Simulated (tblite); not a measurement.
**GFN2-xTB run of BBrClF (bromochlorofluoroborane)**

What is the vertical ionisation energy of BBrClF (bromochlorofluoroborane) at GFN2-xTB? The job is set up through a Python script.

Program for the calculation: tblite 0.8.0.

## 1. The system as given

BBrClF: 4 atoms, total charge 0, spin state singlet. As SMILES, `FB(Cl)Br`. Geometry: relaxed at PBE0-D4/def2-TZVP.

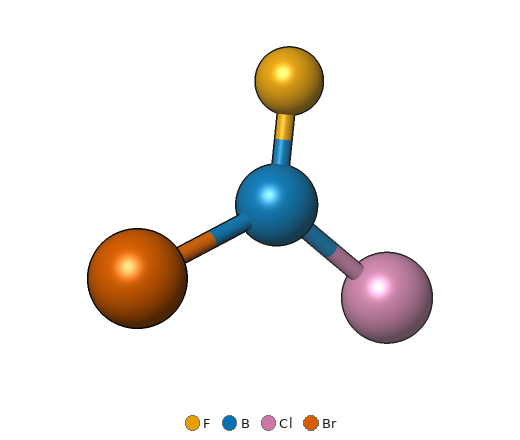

The structure, seen from a chosen angle (fluorine amber, boron blue, chlorine pink, bromine orange).

## 2. Energy and one-electron properties at GFN2-xTB

xtb_job.py reads:

```python
import json
import numpy as np
from tblite.interface import Calculator

symbols = ["F", "B", "Cl", "Br"]
numbers = np.array([9, 5, 17, 35])
positions = np.array([  # bohr
    [-0.071432, -2.522784, -1.024987],
    [0.000945, -0.257570, -0.034204],
    [-0.699010, 0.134171, 3.148284],
    [0.874187, 2.532422, -2.127454],
])

tb = Calculator("GFN2-xTB", numbers, positions, charge=0, uhf=0)
tb.set("verbosity", 0)
tb.add("bond-orders")
tb.add("molecular-multipoles")
res = tb.singlepoint()

thr = 0.3
print(f"total energy: {res.get('energy') * 27.211386:.8f} eV")
eps = np.atleast_2d(res.get("orbital-energies")) * 27.211386
occ = np.atleast_2d(res.get("orbital-occupations"))
filled = occ.sum(axis=0) if eps.shape[0] == 1 else occ[0]
homo = np.nonzero(filled > 0.5)[0].max()
print(f"HOMO {eps[0, homo]:.4f} eV")
if homo + 1 < eps.shape[1]:
    print(f"LUMO {eps[0, homo + 1]:.4f} eV, gap {eps[0, homo + 1] - eps[0, homo]:.4f} eV")
mu = res.get("dipole") * 2.541746
print(f"dipole: {np.linalg.norm(mu):.4f} D, components " + " ".join(f"{c:.4f}" for c in mu))
q = res.get("charges")
print("atom     charge    atomic energy/Eh")
for i, (s, e) in enumerate(zip(symbols, res.get("energies"))):
    print(f"{s:<2}{i + 1:<3} {q[i]:9.4f} {e:14.6f}")
bo = res.get("bond-orders")
bo = bo[..., 0] if bo.ndim == 3 else bo
print("Bond orders above {}:".format(thr))
for i in range(len(symbols)):
    for k in range(i):
        if bo[i, k] > thr:
            print(f"  {symbols[k]}{k + 1}-{symbols[i]}{i + 1}  {bo[i, k]:.3f}")
print("traceless quadrupole (xx xy yy xz yz zz, e bohr^2):", np.round(res.get("quadrupole"), 4))
out = {k: np.asarray(res.get(k)).tolist() for k in ("energy", "gradient", "charges", "dipole", "orbital-energies", "orbital-occupations", "bond-orders", "energies", "quadrupole")}
out.update(symbols=symbols, positions=(positions * 0.529177210903).tolist())
json.dump(out, open("results.json", "w"))
```

Started as:

```sh
$ python xtb_job.py
```

What it wrote:

```text
total energy: -400.15639260 eV
HOMO -12.4021 eV
LUMO -7.9641 eV, gap 4.4379 eV
dipole: 3.0978 D, components -0.7848 -2.1542 2.0833
atom     charge    atomic energy/Eh
F 1     -0.2231      -4.743661
B 2      0.5253      -1.183664
Cl3     -0.1861      -4.633374
Br4     -0.1160      -4.144776
Bond orders above 0.3:
  F1-B2  1.127
  B2-Cl3  1.139
  B2-Br4  1.107
traceless quadrupole (xx xy yy xz yz zz, e bohr^2): [ 6.1767 -5.5797 -5.0037  5.23    9.7533 -1.173 ]
```

Wall time 0.12 s (1 thread of Intel Xeon Platinum 8488C (Sapphire Rapids), shared host).

Atomic charges (e):

| atom | Mulliken |
| --- | --- |
| F1 | -0.223 |
| B2 | +0.525 |
| Cl3 | -0.186 |
| Br4 | -0.116 |

## 3. The doublet cation

script.py reads:

```python
import json
import numpy as np
from tblite.interface import Calculator

symbols = ["F", "B", "Cl", "Br"]
numbers = np.array([9, 5, 17, 35])
positions = np.array([  # bohr
    [-0.071432, -2.522784, -1.024987],
    [0.000945, -0.257570, -0.034204],
    [-0.699010, 0.134171, 3.148284],
    [0.874187, 2.532422, -2.127454],
])

xtb = Calculator("GFN2-xTB", numbers, positions, charge=1, uhf=1)
xtb.set("max-iter", 500)
xtb.add("bond-orders")
xtb.add("molecular-multipoles")
wfn = xtb.singlepoint()

thr = 0.1
print(f"Energy: {wfn.get('energy'):.8f} Eh")
eps = np.atleast_2d(wfn.get("orbital-energies")) * 27.211386
occ = np.atleast_2d(wfn.get("orbital-occupations"))
filled = occ.sum(axis=0) if eps.shape[0] == 1 else occ[0]
homo = np.nonzero(filled > 0.5)[0].max()
print("  MO   occupation   energy/eV")
for i in range(max(0, homo - 4), min(eps.shape[1], homo + 5)):
    print(f"{i + 1:4d} {filled[i]:10.4f} {eps[0, i]:12.4f}")
mu = wfn.get("dipole") * 2.541746
print(f"dipole: {np.linalg.norm(mu):.4f} D, components " + " ".join(f"{c:.4f}" for c in mu))
q = wfn.get("charges")
print("atom     charge    atomic energy/Eh")
for i, (s, e) in enumerate(zip(symbols, wfn.get("energies"))):
    print(f"{s:<2}{i + 1:<3} {q[i]:9.4f} {e:14.6f}")
bo = wfn.get("bond-orders")
bo = bo[..., 0] if bo.ndim == 3 else bo
print("Wiberg-Mayer bond orders above {}:".format(thr))
for i in range(len(symbols)):
    for k in range(i):
        if bo[i, k] > thr:
            print(f"  {symbols[k]}{k + 1}-{symbols[i]}{i + 1}  {bo[i, k]:.3f}")
print("traceless quadrupole (xx xy yy xz yz zz, e bohr^2):", np.round(wfn.get("quadrupole"), 4))
out = {k: np.asarray(wfn.get(k)).tolist() for k in ("energy", "gradient", "charges", "dipole", "orbital-energies", "orbital-occupations", "bond-orders", "energies", "quadrupole")}
out.update(symbols=symbols, positions=(positions * 0.529177210903).tolist())
json.dump(out, open("results.json", "w"))
```

Started as:

```sh
$ python script.py
```

What it wrote:

```text
------------------------------------------------------------
  cycle        total energy    energy error   density error
------------------------------------------------------------
      1     -14.03777876488  -1.4068069E+01   3.0697777E-01
      2     -14.07568751303  -3.7908748E-02   2.3460138E-01
      3     -14.02995764424   4.5729869E-02   2.7865764E-01
      4     -14.11278521050  -8.2827566E-02   1.1094654E-01
      5     -14.05958037302   5.3204837E-02   1.9537370E-01
      6     -14.11439838676  -5.4818014E-02   5.6108184E-02
      7     -14.11881309730  -4.4147105E-03   3.4672608E-02
      8     -14.09471829928   2.4094798E-02   1.0932249E-01
      9     -14.11907928894  -2.4360990E-02   1.3934809E-02
     10     -14.11788538169   1.1939072E-03   2.8052263E-02
     11     -14.11477016773   3.1152140E-03   5.2078512E-02
     12     -14.11688633305  -2.1161653E-03   3.8304231E-02
     13     -14.11849271856  -1.6063855E-03   2.1073564E-02
     14     -14.11861975978  -1.2704122E-04   1.9664486E-02
     15     -14.11933140469  -7.1164491E-04   2.2596855E-03
     16     -14.11933225993  -8.5524281E-07   1.6167903E-03
     17     -14.11932875435   3.5055833E-06   2.0940916E-03
     18     -14.11933674952  -7.9951720E-06   5.2173660E-04
     19     -14.11933717339  -4.2387092E-07   1.9410947E-04
     20     -14.11933715379   1.9605348E-08   1.5926897E-04
     21     -14.11933717551  -2.1720833E-08   5.0206223E-05
     22     -14.11933717579  -2.8116176E-10   2.3565426E-05
     23     -14.11933717648  -6.9607786E-10   9.2415474E-06
------------------------------------------------------------

 total:                                   0.004 sec
Energy: -14.11933718 Eh
  MO   occupation   energy/eV
   8     2.0000     -20.2506
   9     2.0000     -20.0897
  10     1.9992     -19.7318
  11     1.7901     -19.5831
  12     1.2107     -19.5147
  13     0.0000     -14.5492
  14     0.0000     -10.6227
  15     0.0000      -8.8305
  16     0.0000      -7.4948
dipole: 2.6643 D, components -0.3243 1.2008 2.3561
atom     charge    atomic energy/Eh
F 1     -0.1065      -4.691686
B 2      0.4949      -1.153188
Cl3      0.2774      -4.385233
Br4      0.3342      -3.889231
Wiberg-Mayer bond orders above 0.1:
traceless quadrupole (xx xy yy xz yz zz, e bohr^2): [-0.2198 -0.65   -4.6802 -2.7839 -1.5809  4.8999]
```

Wall time 0.12 s (1 thread of Intel Xeon Platinum 8488C (Sapphire Rapids), shared host).

Atomic charges (e):

| atom | Mulliken |
| --- | --- |
| F1 | -0.107 |
| B2 | +0.495 |
| Cl3 | +0.277 |
| Br4 | +0.334 |

## 4. What came out

Level: GFN2-xTB.

```
                                          quantity         value
                      singlet BBrClF: total energy  -14.70548 Eh
                     singlet BBrClF: dipole moment        3.10 D
                       singlet BBrClF: HOMO energy     -12.40 eV
                       singlet BBrClF: LUMO energy      -7.96 eV
                     singlet BBrClF: HOMO–LUMO gap       4.44 eV
          singlet BBrClF: largest force on an atom    0.653 eV/Å
                      doublet cation: total energy  -14.11934 Eh
       doublet cation: HOMO energy (partly filled)     -19.51 eV
                       doublet cation: LUMO energy     -14.55 eV
          doublet cation: largest force on an atom    1.527 eV/Å
vertical ionisation energy (to the doublet cation)     15.950 eV
```

In words: The vertical ionisation energy comes to 15.95 eV (1539 kJ/mol). The largest force (singlet BBrClF) is 0.65 eV/Å: the shape isn't a stationary point for this species at this level. xTB total energies overstate such differences by several eV unless an empirical shift is taken off; none is applied here. Mulliken charges (singlet BBrClF) run from -0.22 on F1 to +0.53 on B2. Mulliken charges (doublet cation) run from -0.11 on F1 to +0.49 on B2.
